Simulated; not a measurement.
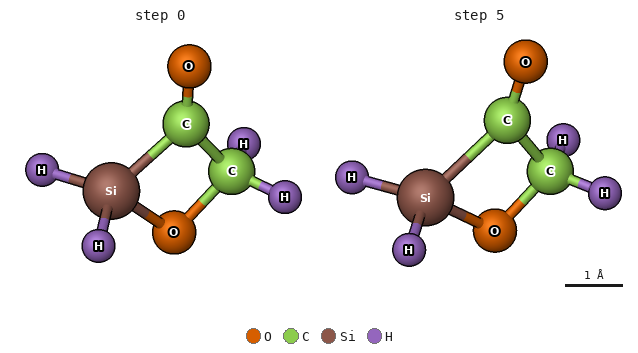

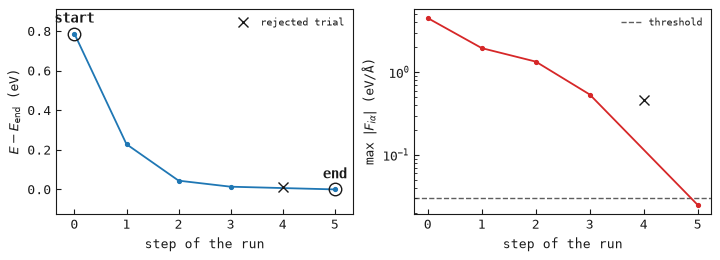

First and last geometry of a relaxation of C$_{2}$H$_{4}$O$_{2}$Si (coarse preliminary run), with the history of the run. Style: ball-and-stick. Shown at a tilt.

The start comes from a force field.

Computed with an electronic-structure code, RKS PBE-D4/def2-SVP.

Input
```yaml
crystal:
  periodic: [false, false, false]
  atoms:
    - {symbol: O, position_ang: [-1.392400, -0.348800, -1.588800]}
    - {symbol: C, position_ang: [-0.592300, -0.089500, -0.772100]}
    - {symbol: C, position_ang: [0.738800, 0.645300, -0.609300]}
    - {symbol: O, position_ang: [1.016300, 0.281500, 0.813100]}
    - {symbol: Si, position_ang: [-0.478100, -0.601100, 0.917400]}
    - {symbol: H, position_ang: [1.581100, 0.262000, -1.218800]}
    - {symbol: H, position_ang: [0.746600, 1.733100, -0.717300]}
    - {symbol: H, position_ang: [-0.144000, -2.006400, 1.206700]}
    - {symbol: H, position_ang: [-1.387600, 0.077500, 1.952100]}
basis:
  gaussian: {orbitals: def2-SVP}
hamiltonian: {xc: pbe, dispersion: d4}
relax: {f_tol: 0.03, max_steps: 200}
```

Launched with:
```bash
dft run in.yaml --threads 2 --pin off --events-out ev --progress --plain --max-ram 4352MiB
```

Did the run converge, and what did it change?

Answer. It converged. The energy falls by 0.787 eV in 4 accepted moves (5 points after the start). The largest force component goes from 4.5 to 0.025 eV/Å. The line search rejected the trial step at point 4 of the run, counted from 0. O1 moves most after the best rigid fit: 0.32 Å. By element the largest moves are O 0.32 Å, H 0.21 Å, Si 0.15 Å, C 0.07 Å. Some distances before and after: C2–Si5 1.769 → 1.982 Å, C3–O4 1.494 → 1.437 Å, Si5–H8 1.473 → 1.505 Å, Si5–H9 1.536 → 1.505 Å. Bond angles that change, for instance: O1–C2–Si5 130.2° → 144.6°, O1–C2–C3 140.8° → 130.6°, C3–O4–Si5 91.2° → 98.9°. The run took 12 s on 2 threads of Arm Neoverse V2 (shared host).

```tsv
step	E − E(0), eV	largest force component, eV/Å	note
0	0.0000	4.4979	
1	-0.5588	1.9521	
2	-0.7431	1.3417	
3	-0.7736	0.5374	
4	-0.7728	0.4646	rejected
5	-0.7873	0.0250
```
